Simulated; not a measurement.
# Si4N: from a guess to a relaxed structure, part 3 of 3

Aim: relax a trial structure of Si4N and see where it ends.

DFT PBE, scalar-relativistic, plane waves, PAW. The steps go on from the part before.

### 6 Final relaxation

The end of the coarse run is made exact in the group found at a tolerance of 0.06 Å and reduced to its primitive cell.

input.yaml

```yaml
crystal:
  lattice:
    - [-3.240623865, 3.240623865, 1.5278172999]
    - [3.240623865, -3.240623865, 1.5278172999]
    - [3.240623865, 3.240623865, -1.5278172999]
  atoms:
    - { symbol: Si, position: [0.5, 0.2301298155, 0.7301298155] }
    - { symbol: Si, position: [0.2301298155, 0.5, 0.7301298155] }
    - { symbol: Si, position: [0.5, 0.7698701845, 0.2698701845] }
    - { symbol: Si, position: [0.7698701845, 0.5, 0.2698701845] }
    - { symbol: "N", position: [0.0, 0.0, 0.0] }
basis:
  ecutwfc: 420
kpoints:
  mp_grid: { grid: [14, 14, 14] }
hamiltonian:
  xc: pbe
scf:
  occupations: { method: gaussian, width: 0.1 }
output:
  forces: true
  stress: true
  eigenvalues: true
relax:
  adjacent_minimum: "off"
  f_tol: 0.01
  max_steps: 80
  cell: { stress_tol: 0.05 }
```

The run is started by

```console
$ dft run input.yaml --threads 1 --pin off --max-ram 2560MiB --backend cpu --events-out ev --progress --plain --runs-dir out
```

Standard output:

```text
Warning: RAYON_NUM_THREADS=1 ignored (pool sized by the plan → 1); use --threads N
Engine: dft, x86_64-unknown-linux-gnu
Pseudopotentials: kind: paw
Pseudopotential: Si, paw, valence charge 4, recommended cutoff 420 eV (normal), Si.paw
Pseudopotential: N, paw, valence charge 5, recommended cutoff 420 eV (normal), N.paw
Functional definition: PBE
  parameter kappa = 0.804
  parameter beta = 0.06672455060314922
  exchange = pbe_x(kappa = kappa, mu = beta*pi^2/3)
  correlation = pbe_c(beta = beta)
Crystal: 5 atoms, lattice volume = 64.178 Å³
Basis set: ecut = 420 eV, 1213 PW (Γ), exchange–correlation on 72×72×72 points (8 copies of the dense FFT grid, shifted against one another)
Bands: 16, of which v1, the nominal top of the filled ones, is band 11 counted from 1 (10 counted from 0)
Symmetry: 16 space group operations
Space group: I4/mmm (ITA 139), of the structure as read, at distance tolerance 4.0e-5 Å
k-points: 244 of 2744
Non-local potential: Si, projectors of the file, l = 0: 2, l = 1: 2, l = 2: 2
Non-local potential: N, projectors of the file, l = 0: 2, l = 1: 2, l = 2: 1
PAW form: soft (Blöchl's): semilocal exchange-correlation on the pseudo side does not see the compensation charge
PAW one-centre angular grid: Si, 110 points (default); XC on 64 Gauss nodes
PAW one-centre angular grid: N, 110 points (default); XC on 64 Gauss nodes
Initial density: superposition of atomic densities (neutral atoms: chi_scale 0, normalization atom), corrected by the library's trained network
Initial wavefunctions: pseudopotential atomic-orbital guess
Functional: x = pbe(κ = 0.804, μ = 0.2195149727645171), c = pbe(β = 0.06672455060314922)
SCF iter   1: F=—  HF=-2923.578751 eV  |F-HF|=—  |Δ(HF+E_count)|=         —  Δρ=5.56e-3  dr2=3.00e-2  ethr=1.77e-3  ⟨swp⟩=5.6  Hψ=22924  notcnv=0
preconditioner: auto → none  [metal: Δε(μ)=0.008 eV  Ē_g=9.123 eV  σ=0.100 eV  W_gap=0.04  n_scr=8 (ndim 8)  ℏωp=21.2 eV  f_vac=0.000  D(μ)=2.17/eV (n_scr^D=16)  sad-step TF]
SCF iter   2: F=—  HF=-2923.573952 eV  |F-HF|=—  |Δ(HF+E_count)|=   4.80e-3  Δρ=2.77e-3  dr2=9.09e-3  ethr=1.43e-4  ⟨swp⟩=1.0  Hψ=5856  notcnv=0
SCF iter   3: F=—  HF=-2923.572471 eV  |F-HF|=—  |Δ(HF+E_count)|=   1.48e-3  Δρ=8.24e-4  dr2=1.41e-3  ethr=4.33e-5  ⟨swp⟩=2.1  Hψ=5606  notcnv=0
SCF iter   4: F=—  HF=-2923.572135 eV  |F-HF|=—  |Δ(HF+E_count)|=   3.36e-4  Δρ=2.15e-4  dr2=1.22e-5  ethr=6.73e-6  ⟨swp⟩=2.4  Hψ=5417  notcnv=0
SCF iter   5: F=—  HF=-2923.572132 eV  |F-HF|=—  |Δ(HF+E_count)|=   3.01e-6  Δρ=3.08e-5  dr2=3.21e-7  ethr=5.79e-8  ⟨swp⟩=2.5  Hψ=6324  notcnv=0
SCF iter   6: F=-2923.572132 eV  HF=-2923.572132 eV  |F-HF|=1.69e-9  |Δ(HF+E_count)|=   1.77e-7  Δρ=3.11e-6  dr2=5.42e-9  ethr=4.76e-10  ⟨swp⟩=7.3  Hψ=19782  notcnv=0
SCF 1 converged in 6 iterations: F = -2923.572132 eV  dr2 = 5.42e-9
relax step   1: F+E_penalty+E_count = -2923.57213182 eV  Δ(F+E_penalty+E_count) = +0.000e0 eV  max|allowed force component| = 3.341e-2 eV/Å  Δτ_max = 0.0000 Å  P = +0.655 GPa  Ω = 64.178 Å³  (6 SCF iters, dr2 threshold 1.00e-7 eV, accepted)
Crystal: 5 atoms, lattice volume = 64.399 Å³
Basis set: ecut = 420 eV, 1229 PW (Γ), exchange–correlation on 72×72×72 points (8 copies of the dense FFT grid, shifted against one another)
Initial density: handed on by an earlier stage of this run
Initial wavefunctions: those handed on with the density
iter 1 solved again at ethr=2.55e-7 eV; its pass at ethr=3.10e-3 eV (dr2=5.35e-5 eV) is discarded
SCF iter   1: F=—  HF=-2923.572769 eV  |F-HF|=—  |Δ(HF+E_count)|=         —  Δρ=2.56e-4  dr2=5.45e-5  ethr=2.55e-7  ⟨swp⟩=2.2  Hψ=24544  notcnv=0
preconditioner: auto → none  [metal: Δε(μ)=0.004 eV  Ē_g=9.105 eV  σ=0.100 eV  W_gap=0.02  n_scr=8 (ndim 8)  ℏωp=21.2 eV  f_vac=0.000  D(μ)=2.25/eV (n_scr^D=16)]
SCF iter   2: F=—  HF=-2923.572745 eV  |F-HF|=—  |Δ(HF+E_count)|=   2.35e-5  Δρ=1.17e-4  dr2=7.08e-6  ethr=2.55e-7  ⟨swp⟩=2.0  Hψ=5285  notcnv=0
SCF iter   3: F=—  HF=-2923.572744 eV  |F-HF|=—  |Δ(HF+E_count)|=   1.52e-6  Δρ=3.72e-5  dr2=2.13e-6  ethr=3.37e-8  ⟨swp⟩=2.4  Hψ=5972  notcnv=0
iter 4 did not close the SCF: its close was put off for the readings that it lacked (scf_convergence_deferred on its scf_iter line)
SCF iter   4: F=-2923.572743 eV  HF=-2923.572743 eV  |F-HF|=1.06e-8  |Δ(HF+E_count)|=   5.33e-7  Δρ=8.43e-6  dr2=3.73e-8  ethr=1.02e-8  ⟨swp⟩=2.3  Hψ=5631  notcnv=0
iter 5 did not close the SCF: its close was put off for the readings that it lacked (scf_convergence_deferred on its scf_iter line)
SCF iter   5: F=-2923.572743 eV  HF=-2923.572743 eV  |F-HF|=1.26e-10  |Δ(HF+E_count)|=   2.16e-9  Δρ=9.98e-7  dr2=3.94e-10  ethr=1.78e-10  ⟨swp⟩=2.5  Hψ=6263  notcnv=0
SCF iter   6: F=-2923.572743 eV  HF=-2923.572743 eV  |F-HF|=4.09e-12  |Δ(HF+E_count)|=  1.86e-10  Δρ=1.41e-7  dr2=5.46e-12  ethr=1.87e-12  ⟨swp⟩=1.0  Hψ=11417  notcnv=0
SCF 2 converged in 6 iterations: F = -2923.572743 eV  dr2 = 5.46e-12
relax step   2: F+E_penalty+E_count = -2923.57274300 eV  Δ(F+E_penalty+E_count) = -6.112e-4 eV  max|allowed force component| = 1.344e-2 eV/Å  Δτ_max = 0.0000 Å  P = +0.221 GPa  Ω = 64.399 Å³  energy of the carried Pulay correction = -2.090e-4 eV  (6 SCF iters, dr2 threshold 5.00e-7 eV, accepted)
Crystal: 5 atoms, lattice volume = 64.563 Å³
Basis set: ecut = 420 eV, 1253 PW (Γ), exchange–correlation on 72×72×72 points (8 copies of the dense FFT grid, shifted against one another)
iter 1 solved again at ethr=4.94e-7 eV; its pass at ethr=3.10e-3 eV (dr2=1.04e-4 eV) is discarded
SCF iter   1: F=—  HF=-2923.573148 eV  |F-HF|=—  |Δ(HF+E_count)|=         —  Δρ=4.82e-4  dr2=1.18e-4  ethr=4.94e-7  ⟨swp⟩=2.1  Hψ=24903  notcnv=0
preconditioner: auto → none  [metal: Δε(μ)=0.004 eV  Ē_g=9.091 eV  σ=0.100 eV  W_gap=0.02  n_scr=8 (ndim 8)  ℏωp=21.2 eV  f_vac=0.000  D(μ)=2.27/eV (n_scr^D=16)]
SCF iter   2: F=—  HF=-2923.573108 eV  |F-HF|=—  |Δ(HF+E_count)|=   4.01e-5  Δρ=2.03e-4  dr2=1.99e-5  ethr=4.94e-7  ⟨swp⟩=2.2  Hψ=5951  notcnv=0
SCF iter   3: F=—  HF=-2923.573104 eV  |F-HF|=—  |Δ(HF+E_count)|=   3.61e-6  Δρ=6.77e-5  dr2=5.04e-6  ethr=9.49e-8  ⟨swp⟩=2.2  Hψ=5641  notcnv=0
iter 4 did not close the SCF: its close was put off for the readings that it lacked (scf_convergence_deferred on its scf_iter line)
SCF iter   4: F=-2923.573103 eV  HF=-2923.573103 eV  |F-HF|=5.43e-9  |Δ(HF+E_count)|=   1.24e-6  Δρ=1.27e-5  dr2=4.95e-8  ethr=2.40e-8  ⟨swp⟩=2.6  Hψ=5866  notcnv=0
iter 5 did not close the SCF: its close was put off for the readings that it lacked (scf_convergence_deferred on its scf_iter line)
SCF iter   5: F=-2923.573103 eV  HF=-2923.573103 eV  |F-HF|=3.47e-10  |Δ(HF+E_count)|=   1.13e-8  Δρ=1.98e-6  dr2=1.24e-9  ethr=2.36e-10  ⟨swp⟩=2.4  Hψ=6498  notcnv=0
SCF iter   6: F=-2923.573103 eV  HF=-2923.573103 eV  |F-HF|=1.18e-11  |Δ(HF+E_count)|=  4.30e-10  Δρ=2.17e-7  dr2=3.20e-11  ethr=5.93e-12  ⟨swp⟩=1.0  Hψ=11136  notcnv=0
SCF 3 converged in 6 iterations: F = -2923.573103 eV  dr2 = 3.20e-11
relax step   3: F+E_penalty+E_count = -2923.57310323 eV  Δ(F+E_penalty+E_count) = -3.602e-4 eV  max|allowed force component| = 1.629e-2 eV/Å  Δτ_max = 0.0003 Å  P = -0.145 GPa  Ω = 64.563 Å³  energy of the carried Pulay correction = -3.633e-4 eV  (6 SCF iters, dr2 threshold 3.17e-7 eV, accepted)
[... 12 lines left out ...]
relax step   4: F+E_penalty+E_count = -2923.57341581 eV  Δ(F+E_penalty+E_count) = -3.126e-4 eV  max|allowed force component| = 1.571e-2 eV/Å  Δτ_max = 0.0014 Å  P = -0.308 GPa  Ω = 64.646 Å³  energy of the carried Pulay correction = -4.414e-4 eV  (6 SCF iters, dr2 threshold 2.86e-7 eV, accepted)
[... 13 lines left out ...]
relax step   5: F+E_penalty+E_count = -2923.57463777 eV  Δ(F+E_penalty+E_count) = -1.222e-3 eV  max|allowed force component| = 8.406e-3 eV/Å  Δτ_max = 0.0023 Å  P = -0.329 GPa  Ω = 64.622 Å³  energy of the carried Pulay correction = -4.189e-4 eV  (6 SCF iters, dr2 threshold 5.00e-7 eV, accepted)
[... 12 lines left out ...]
relax step   6: F+E_penalty+E_count = -2923.57496170 eV  Δ(F+E_penalty+E_count) = -3.239e-4 eV  max|allowed force component| = 3.449e-3 eV/Å  Δτ_max = 0.0002 Å  P = -0.067 GPa  Ω = 64.468 Å³  energy of the carried Pulay correction = -2.737e-4 eV  (6 SCF iters, dr2 threshold 2.75e-7 eV, accepted)
[... 12 lines left out ...]
relax step   7: F+E_penalty+E_count = -2923.57499448 eV  Δ(F+E_penalty+E_count) = -3.278e-5 eV  max|allowed force component| = 2.755e-3 eV/Å  Δτ_max = 0.0001 Å  P = +0.003 GPa  Ω = 64.437 Å³  energy of the carried Pulay correction = -2.442e-4 eV  (6 SCF iters, dr2 threshold 1.67e-8 eV, accepted)
[... 11 lines left out ...]
relax step   8: F+E_penalty+E_count = -2923.57548092 eV  Δ(F+E_penalty+E_count) = -4.864e-4 eV  max|allowed force component| = 2.836e-3 eV/Å  Δτ_max = 0.0000 Å  P = +0.011 GPa  Ω = 64.437 Å³  stress off target by 6.29e-2 GPa  SCF on the basis re-selected at this cell (its energy is not comparable with the rows above)  (6 SCF iters)
[... 13 lines left out ...]
relax step   9: F+E_penalty+E_count = -2923.57550559 eV  Δ(F+E_penalty+E_count) = -2.467e-5 eV  max|allowed force component| = 1.004e-3 eV/Å  Δτ_max = 0.0003 Å  P = -0.007 GPa  Ω = 64.440 Å³  energy of the carried Pulay correction = -5.228e-6 eV  (6 SCF iters, dr2 threshold 9.89e-9 eV, accepted)
iter 1 solved again at ethr=8.82e-8 eV; its pass at ethr=3.10e-3 eV (dr2=1.85e-5 eV) is discarded
SCF iter   1: F=—  HF=-2923.575518 eV  |F-HF|=—  |Δ(HF+E_count)|=         —  Δρ=5.81e-6  dr2=2.72e-9  ethr=8.82e-8  ⟨swp⟩=3.0  Hψ=34095  notcnv=0
eigensolver tolerance schedule: the retry pair's looser diagonalisation over-reported the residual by 6819.53 of it (diagonalisation noise at 0.24 of the residual, at the tolerance the schedule requests for it); recorded, not acted on — ethr = c·dr2/N_el stays at c = 1.0e-1
preconditioner: auto → none  [metal: Δε(μ)=0.002 eV  Ē_g=9.129 eV  σ=0.100 eV  W_gap=0.01  n_scr=8 (ndim 8)  ℏωp=21.2 eV  f_vac=0.000  D(μ)=2.30/eV (n_scr^D=16)]
SCF iter   2: F=—  HF=-2923.575508 eV  |F-HF|=—  |Δ(HF+E_count)|=   9.75e-6  Δρ=3.07e-6  dr2=2.17e-9  ethr=1.29e-11  ⟨swp⟩=3.3  Hψ=8452  notcnv=0
SCF iter   3: F=—  HF=-2923.575508 eV  |F-HF|=—  |Δ(HF+E_count)|=   2.63e-9  Δρ=2.01e-6  dr2=2.24e-10  ethr=1.03e-11  ⟨swp⟩=2.5  Hψ=5814  notcnv=0
iter 4 did not close the SCF: its close was put off for the readings that it lacked (scf_convergence_deferred on its scf_iter line)
SCF iter   4: F=-2923.575508 eV  HF=-2923.575508 eV  |F-HF|=6.37e-12  |Δ(HF+E_count)|=   2.77e-9  Δρ=2.62e-7  dr2=4.48e-11  ethr=1.07e-12  ⟨swp⟩=2.0  Hψ=6438  notcnv=0
iter 5 did not close the SCF: its close was put off for the readings that it lacked (scf_convergence_deferred on its scf_iter line)
SCF iter   5: F=-2923.575508 eV  HF=-2923.575508 eV  |F-HF|=2.27e-12  |Δ(HF+E_count)|=  1.68e-11  Δρ=8.34e-8  dr2=6.14e-12  ethr=1.00e-12  ⟨swp⟩=1.0  Hψ=3904  notcnv=0
iter 6 did not close the SCF: its close was put off for the readings that it lacked (scf_convergence_deferred on its scf_iter line)
SCF iter   6: F=-2923.575508 eV  HF=-2923.575508 eV  |F-HF|=9.09e-13  |Δ(HF+E_count)|=  1.36e-12  Δρ=2.94e-8  dr2=5.55e-13  ethr=1.00e-12  ⟨swp⟩=1.0  Hψ=3904  notcnv=0
iter 7 did not close the SCF: its close was put off for the readings that it lacked (scf_convergence_deferred on its scf_iter line)
SCF iter   7: F=-2923.575508 eV  HF=-2923.575508 eV  |F-HF|=9.09e-13  |Δ(HF+E_count)|=  4.55e-13  Δρ=4.76e-9  dr2=1.26e-14  ethr=1.00e-12  ⟨swp⟩=1.0  Hψ=3904  notcnv=0
SCF iter   8: F=-2923.575508 eV  HF=-2923.575508 eV  |F-HF|=9.09e-13  |Δ(HF+E_count)|=  1.36e-12  Δρ=9.27e-10  dr2=2.51e-16  ethr=1.00e-12  ⟨swp⟩=1.4  Hψ=8904  notcnv=0
SCF 10 converged in 8 iterations: F = -2923.575508 eV  dr2 = 2.51e-16
relax step  10: F+E_penalty+E_count = -2923.57550786 eV  Δ(F+E_penalty+E_count) = -2.272e-6 eV  max|allowed force component| = 9.958e-4 eV/Å  Δτ_max = 0.0000 Å  P = -0.007 GPa  Ω = 64.440 Å³  stress off target by 1.42e-2 GPa  SCF on the basis re-selected at this cell (its energy is not comparable with the rows above)  (8 SCF iters)
basis re-selected at this cell: Δ(F+E_penalty+E_count) = -2.272e-6 eV, ΔP = -0.000 GPa vs the last step (what re-selecting the basis moved, of the pressure what is left beyond the Pulay correction that the steps carried, after the strain that the cell walked since its last selection, with what the two solves' SCF thresholds leave and, on support functions, any second-order correction that the steps lacked; it is no measure of the basis error at this ecutwfc). This SCF's stress stands 1.42e-2 GPa from its target on what of the cell is left free (relax.cell.stress_tol is 5.00e-2 GPa) and its largest allowed force component is 9.96e-4 eV/Å (relax.f_tol is 1.00e-2 eV/Å): within both
SCF converged after 8 iterations
Free energy (F): -2923.575508 eV
Harris-Foulkes:  -2923.575508 eV  (|F-HF|=9.09e-13)
Internal energy: -2923.564028 eV  (E = F + TS)
E sigma→0 (E₀):  -2923.569768 eV
Entropy (-TS):   -0.011480 eV (-2.296 meV/atom)
Fermi energy:    10.674651 eV
--- Per-component energies (eV) ---
  E_band       = 88.465876
  E_kinetic    = 290.948132
  E_local      = -229.201426  (includes V_loc(G=0)·N_el)
  E_nonlocal   = 147.724254
  E_hartree    = 85.723245
  E_xc         = -283.478385
  E_vxc        = -266.920119  (∫ρ·V_xc dr)
  E_paw        = -2174.853139  (= ΣΔE_a)
  E_vpaw       = -25.531566  (= ΣTr[D̂ρ^β])
  E_aug_tail   = 0.000110  (compensation charges beyond the density's cutoff)
  E_ewald      = -760.426819
  E_smearing   = -0.011480  (= −TS)
  E_closure    = -0.000000  (closes the sum)
  Σ components = -2923.575508   (vs F -2923.575508, Δ=0.00e0)
--- Forces (eV/Å), atoms counted from 1 ---
  atom   1  Si    -0.00099582    -0.00000000     0.00000000
  atom   2  Si    -0.00000000    -0.00099582     0.00000000
  atom   3  Si     0.00099582    -0.00000000    -0.00000000
  atom   4  Si     0.00000000     0.00099582     0.00000000
  atom   5  N      0.00000000     0.00000000     0.00000000
  max |Σ_I F_I| component: 6.25e-17 eV/Å
--- Stress (GPa, compression-positive) ---
       -0.014151       0.000000       0.000000
        0.000000      -0.014151       0.000000
        0.000000       0.000000       0.005951
  P = ⅓ Tr σ = -0.0075 GPa (-0.075 kbar)
--- Band table (eV; the first three rows and the last of 244) ---
  k-point 0: bands = ["-6.3819", "-1.0458", "1.7514", "1.7514", "4.1730", "6.9900", "6.9900", "7.2929", "7.3730", "9.8474", "12.8308", "12.8308", "13.3010", "13.8378", "14.3598", "14.3598"]
  k-point 1: bands = ["-6.3672", "-1.1087", "1.7191", "1.7807", "4.3520", "6.4826", "6.7830", "7.3679", "7.8163", "10.0942", "12.6331", "12.8337", "13.1863", "14.0827", "14.4044", "14.5294"]
  k-point 2: bands = ["-6.3250", "-1.2832", "1.6678", "1.8678", "4.8249", "5.8866", "6.3069", "7.3536", "8.4563", "10.6775", "12.2687", "12.8573", "12.9602", "14.5349", "14.5800", "14.9186"]
  k-point 243: bands = ["-5.8182", "-0.8033", "-0.3798", "-0.3798", "6.5381", "7.1271", "7.8191", "7.8191", "11.5513", "11.8277", "12.7871", "13.0205", "13.3213", "13.3213", "13.8265", "16.1029"]
--- Relaxed structure (8 steps of the walk, 8 accepted, 2 SCFs on fresh bases) ---
  F+E_penalty+E_count = -2923.57550786 eV   max|allowed force component| = 9.958e-4 eV/Å   (the final SCF, on the basis selected at the relaxed cell)
  cell:  # Å, volume = 64.4405 Å³
    - [-3.2813072224941946, 3.2813072224941946, 1.4962530910701388]
    - [3.2813072224941946, -3.2813072224941946, 1.4962530910701388]
    - [3.2813072224941946, 3.2813072224941946, -1.4962530910701388]
  atoms:
    - { symbol: Si, position: [0.5, 0.23064747056021545, 0.7306474705602155] }
    - { symbol: Si, position: [0.23064747056021545, 0.5, 0.7306474705602155] }
    - { symbol: Si, position: [0.49999999999999994, 0.7693525294397845, 0.26935252943978455] }
    - { symbol: Si, position: [0.7693525294397845, 0.49999999999999994, 0.26935252943978455] }
    - { symbol: N, position: [1.4637257214126168e-20, 2.822899605581474e-20, 4.2866253269941e-20] }
```

It took 3.6 min on 1 thread of Intel Xeon at 2.70GHz, shared host; peak memory 0.56 GiB.

Step by step:

| step | energy from step 1 (eV/cell) | largest force component (eV/Å) | pressure (GPa) | volume (Å³) |
| --- | --- | --- | --- | --- |
| 1 | 0.0000 | 0.0334 | 0.65 | 64.18 |
| 2 | -0.0006 | 0.0134 | 0.22 | 64.40 |
| 3 | -0.0010 | 0.0163 | -0.15 | 64.56 |
| 4 | -0.0013 | 0.0157 | -0.31 | 64.65 |
| 5 | -0.0025 | 0.0084 | -0.33 | 64.62 |
| 6 | -0.0028 | 0.0034 | -0.07 | 64.47 |
| 7 | -0.0029 | 0.0028 | 0.00 | 64.44 |
| 8 | -0.0033 | 0.0028 | 0.01 | 64.44 |
| 9 | -0.0034 | 0.0010 | -0.01 | 64.44 |
| 10 | -0.0034 | 0.0010 | -0.01 | 64.44 |

Step 1 is the start. Steps 8, 10 each repeat the geometry before them on a plane-wave basis chosen anew, so the energy can jump there without any move.

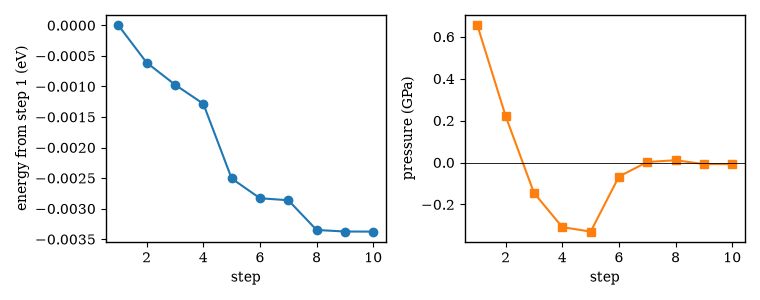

Energy and pressure along the relaxation.

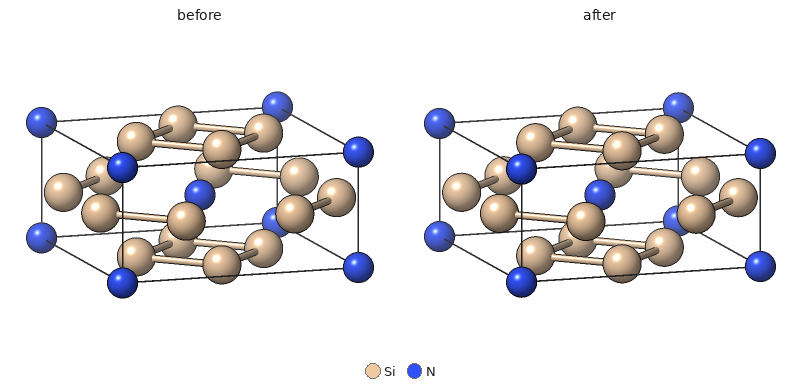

Before and after, at one scale. The change is too small to see at this scale.

Lengths and angles in the start's conventional setting:

|  | before | after | change |
| --- | --- | --- | --- |
| a (Å) | 6.481 | 6.563 | +1.3 % |
| b (Å) | 6.481 | 6.563 | +1.3 % |
| c (Å) | 3.056 | 2.993 | -2.1 % |
| volume (Å³/atom) | 12.84 | 12.89 | +0.4 % |
| shortest distance (Å) | 2.322 | 2.316 | -0.3 % |
| space group (0.01 Å) | I4/mmm | I4/mmm | same |

Forces and stress were held to the start's 16 operations: a distortion of lower symmetry was not tested.

### 7 Changing settings: occupations.method methfessel_paxton

input.yaml

```yaml
crystal:
  lattice:
    - [-3.2813072225, 3.2813072225, 1.4962530911]
    - [3.2813072225, -3.2813072225, 1.4962530911]
    - [3.2813072225, 3.2813072225, -1.4962530911]
  atoms:
    - { symbol: Si, position: [0.5, 0.2306474706, 0.7306474706] }
    - { symbol: Si, position: [0.2306474706, 0.5, 0.7306474706] }
    - { symbol: Si, position: [0.5, 0.7693525294, 0.2693525294] }
    - { symbol: Si, position: [0.7693525294, 0.5, 0.2693525294] }
    - { symbol: "N", position: [0.0, 0.0, 0.0] }
basis:
  ecutwfc: 420
kpoints:
  mp_grid: { grid: [14, 14, 14] }
hamiltonian:
  xc: pbe
scf:
  occupations: { method: methfessel_paxton, width: 0.1 }
output:
  forces: true
  eigenvalues: true
  stress: true
```

The run is started by

```console
$ dft run input.yaml --threads 1 --pin off --max-ram 2560MiB --backend cpu --events-out ev --progress --plain --runs-dir out
```

Standard output, cut to the lines that bear on the results:

```text
Warning: RAYON_NUM_THREADS=1 ignored (pool sized by the plan → 1); use --threads N
[...]
[... 4 set-up lines as earlier in the session ...]
[...]
Crystal: 5 atoms, lattice volume = 64.440 Å³
[...]
  atom   5  N      0.00000000     0.00000000     0.00000000
[...]
--- Stress (GPa, compression-positive) ---
       -0.004250       0.000000       0.000000
        0.000000      -0.004250       0.000000
        0.000000       0.000000      -0.025874
  P = ⅓ Tr σ = -0.0115 GPa (-0.115 kbar)
--- Band table (eV; the first three rows and the last of 244) ---
  k-point 0: bands = ["-6.3816", "-1.0463", "1.7515", "1.7515", "4.1730", "6.9897", "6.9897", "7.2929", "7.3735", "9.8474", "12.8310", "12.8310", "13.3003", "13.8385", "14.3597", "14.3597"]
[...]
```

Wall time 17 s (1 thread of Intel Xeon at 2.70GHz, shared host); peak memory 0.52 GiB.

| run | ending | energy change | pressure (GPa) | gap (eV) | force (eV/Å) | cycles | time |
| --- | --- | --- | --- | --- | --- | --- | --- |
| step 6 | converged | 0 | 0.0 | 0.00 | 0.00 | - | 3.6 min |
| variant | converged | +0.1 meV/atom (σ→0) | 0.0 | 0.00 | 0.01 | 6 | 17 s |

Changing the smearing hardly moves the energy: +0.1 meV/atom.

### 8 What came out

This closing draws on all 3 parts. Changes of volume or cell count from the first structure of part 1.

| quantity | value |
| --- | --- |
| symmetry at the end (tolerance 0.05 Å) | space group I4/mmm (No. 139) |
| conventional cell | a = 6.563 Å, b = 6.563 Å, c = 2.993 Å, α = 90.00°, β = 90.00°, γ = 90.00° |
| volume | 12.89 Å³/atom |
| energy over the elements (uncorrected; H, N, O, F and Cl as molecules) | +0.74 eV/atom |
| gap on the mesh | none (metal) |

In words: The symmetry goes from space group I4/m (No. 87) to space group I4/mmm (No. 139), and the volume per atom grows by 4.0 % from the first guess. The formation energy is positive, so the separate elements lie lower. No finished test with a distortion of lower symmetry is shown, so the end may be a saddle point. A spin-polarised run here lost its starting moments, which speaks against magnetism, though one start doesn't rule it out. Other magnetic orders were not searched.
